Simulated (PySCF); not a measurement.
**NMR shielding calculation, with input and output: C6H8**

C6H8 (1-hexen-4-yne), SMILES C=CCC#CC, computed with GIAO KT2/pcSseg-1 NMR shielding, non-relativistic, gas phase (PySCF 2.14.0).

The geometry comes from this level: GFN2-xTB, MD frame at 1099.5 fs, 500 K. Figures and captions count atoms from 1; the log counts them from 0 in places.

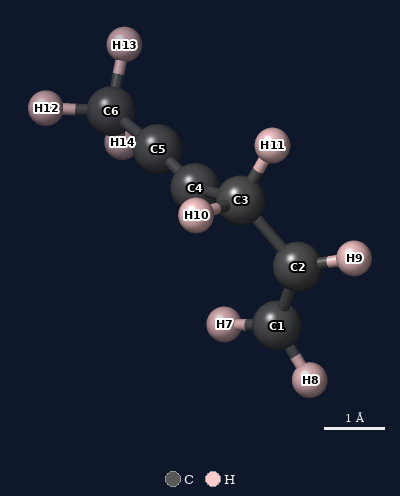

Figure 1. The input geometry (ball-and-stick view, seen at a tilt; atoms are numbered from 1 in the order of the input). Bond lengths as drawn: C–C 1.21 to 1.49 Å and C–H 1.05 to 1.20 Å.

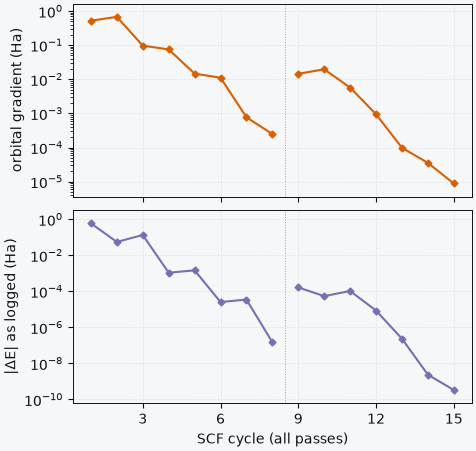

Figure 2. Convergence of the self-consistent field: orbital gradient and size of the energy change against the SCF cycle. The dotted line marks the change from a coarse to the final integration grid. The first 8 cycles use a coarse grid, the final grid takes over at cycle 9, and the field converges after 15 cycles in all.

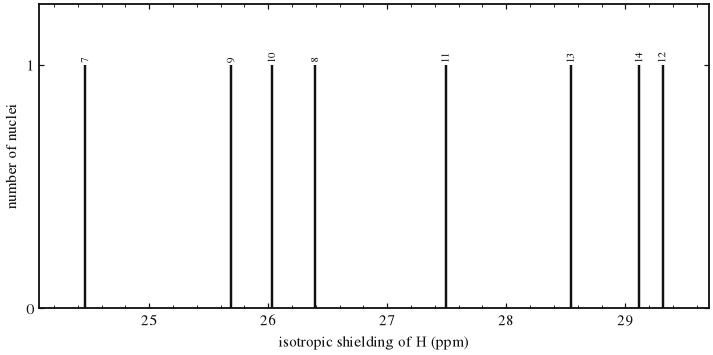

Figure 3. Isotropic shieldings of the hydrogen nuclei in this fixed geometry, labelled by atom number; shielding grows to the right, so chemical shift grows to the left. The least shielded is H7 (24.5 ppm), the most shielded H12 (29.3 ppm).

These pictures come from the run below.

### Input
```
{"job": {"kind": "nmr", "xc": "KT2", "basis": "pcSseg-1", "pop": false}, "charge": 0, "multiplicity": 1}
C     -1.187166    -3.070233    -1.348538
C     -0.766346    -2.233335    -0.408824
C      0.100439    -1.083568    -0.780825
C      0.941545    -1.522217    -1.891413
C      1.937765    -1.516282    -2.572711
C      3.017203    -1.579646    -3.460162
H     -0.783754    -3.111213    -2.387071
H     -1.948948    -3.810252    -1.198499
H     -0.918983    -2.337850     0.625718
H     -0.538228    -0.123756    -1.111500
H      0.699428    -0.732540     0.089921
H      3.099874    -0.974362    -4.371641
H      4.011935    -1.301486    -2.976428
H      3.039650    -2.600941    -3.863975
```

The first line tells a small driver script what to run in PySCF; the rest is the geometry in Å.

Run as:
```bash
OMP_NUM_THREADS=1 python <driver script> task.json out
```

### The program's output
```
coarse grid: 11480 points
cycle   1  E = -237.3848078467  dE =  5.894e-01  |g| = 5.224e-01  |ddm| = 3.636e+00
cycle   2  E = -237.3298833982  dE =  5.492e-02  |g| = 6.771e-01  |ddm| = 1.645e+00
cycle   3  E = -237.4627808953  dE = -1.329e-01  |g| = 9.685e-02  |ddm| = 1.065e+00
cycle   4  E = -237.4638601473  dE = -1.079e-03  |g| = 7.525e-02  |ddm| = 1.738e-01
cycle   5  E = -237.4653125016  dE = -1.452e-03  |g| = 1.463e-02  |ddm| = 6.813e-02
cycle   6  E = -237.4653377417  dE = -2.524e-05  |g| = 1.113e-02  |ddm| = 2.325e-02
cycle   7  E = -237.4653726393  dE = -3.490e-05  |g| = 7.701e-04  |ddm| = 1.041e-02
cycle   8  E = -237.4653727882  dE = -1.489e-07  |g| = 2.486e-04  |ddm| = 1.547e-03
final grid: 110224 points
cycle   9  E = -237.4671580981  dE = -1.638e-04  |g| = 1.449e-02  |ddm| = 9.720e-02
cycle  10  E = -237.4671040312  dE =  5.407e-05  |g| = 1.964e-02  |ddm| = 4.029e-02
cycle  11  E = -237.4672078988  dE = -1.039e-04  |g| = 5.725e-03  |ddm| = 2.840e-02
cycle  12  E = -237.4672163925  dE = -8.494e-06  |g| = 9.436e-04  |ddm| = 5.604e-03
cycle  13  E = -237.4672166259  dE = -2.334e-07  |g| = 9.825e-05  |ddm| = 1.329e-03
cycle  14  E = -237.4672166282  dE = -2.360e-09  |g| = 3.540e-05  |ddm| = 2.329e-04
cycle  15  E = -237.4672166286  dE = -3.335e-10  |g| = 8.812e-06  |ddm| = 7.877e-05
converged SCF energy = -237.4672166286

GIAO shielding tensors (ppm)
atom      isotropic    diamagn.    paramagn.     s11        s22        s33       span
  0 C       66.775     248.969    -182.194    -32.227     68.489    164.063    196.290
  1 C       54.836     256.804    -201.968    -51.251     53.642    162.117    213.368
  2 C      146.567     250.247    -103.680    130.922    140.129    168.651     37.728
  3 C      107.065     280.355    -173.290     20.822     33.154    267.219    246.397
  4 C      100.603     256.624    -156.020      5.036     34.794    261.980    256.944
  5 C      180.856     247.804     -66.949    166.103    175.554    200.910     34.806
  6 H       24.465      28.881      -4.415     21.678     23.376     28.341      6.663
  7 H       26.396      27.237      -0.841     24.055     25.961     29.171      5.115
  8 H       25.688      32.982      -7.294     24.179     25.338     27.548      3.369
  9 H       26.034      31.080      -5.046     22.387     24.417     31.298      8.911
 10 H       27.493      33.949      -6.456     23.192     27.399     31.887      8.695
 11 H       29.313      26.436       2.877     25.033     26.821     36.083     11.050
 12 H       28.544      26.939       1.605     23.381     26.849     35.402     12.020
 13 H       29.119      21.082       8.037     23.243     27.814     36.300     13.056
```

### Key numbers

| quantity | value |
| --- | --- |
| outcome | converged |
| total energy | −237.467217 hartree |
| HOMO | −5.80 eV |
| LUMO | −0.94 eV |
| dipole moment | 0.81 D |
| isotropic shielding, C | 54.8 to 180.9 ppm |
| isotropic shielding, H | 24.5 to 29.3 ppm |
| hardware | 1 CPU thread, shared host |
| wall time | 16 s |
| peak memory | 0.58 GiB |

Hardware used: one thread of Arm Neoverse V2. The machine was shared with other jobs.
